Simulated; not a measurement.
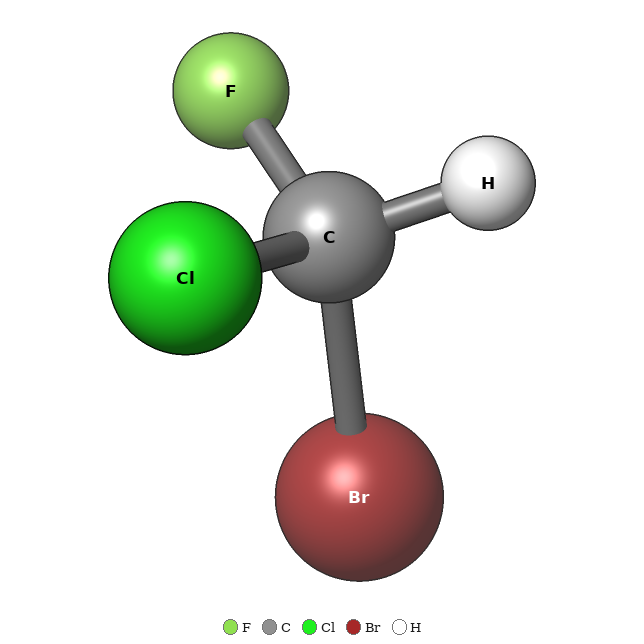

The species has charge +1 and is a spin doublet. Geometry: the geometry of the neutral molecule. Level of theory: UHF-CCSD(T), frozen core/def2-TZVPP.

What does the calculation give?

The species is CHBrClF(+).
- ⟨S²⟩ of the determinant: 0.762
- T1 diagnostic: 0.029

Run time: the CCSD(T)/def2-TZVPP run behind this (5 atoms in its input) took 4.3 min (wall time) on one NVIDIA H100 GPU, with 2 threads (processor not recorded). The GPU was shared with other jobs. The program was a development build.
